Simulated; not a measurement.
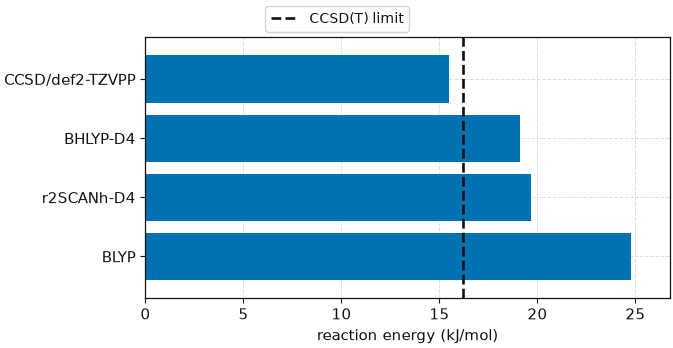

Electronic reaction energy of CdNH₃O ([NH2][Cd][OH]) + NH₃ (N) → CdN₂H₄ ([NH2][Cd][NH2]) + H₂O (O) (SMILES in brackets) at several levels (functionals in def2-TZVPP unless a basis is named), isolated molecules at PBE0-D4 triple-zeta geometries, minima by their frequencies, no zero-point or thermal terms. The line is frozen-core CCSD(T) at the basis limit (MP2 extrapolated from triple and quadruple zeta, plus CCSD(T) less MP2 in a smaller set). No dispersion term is added to BLYP. The distance of CCSD/def2-TZVPP to the limit includes basis error. Core potentials past Kr.

What do zero-point energy and temperature add?

Answer. Zero-point change −2.3 kJ/mol; at 298.15 K and 1 bar the CCSD(T) limit plus thermal terms gives an enthalpy of reaction of 14.4 and a free energy of 16.0 kJ/mol (harmonic PBE0-D4 modes, ideal gas).

What range do the values span, the line included?

Answer. From 15.5 kJ/mol (CCSD/def2-TZVPP) to 24.8 kJ/mol (BLYP).

Note: outer-core shells are correlated without core-valence functions, which makes the correlated values less sure.
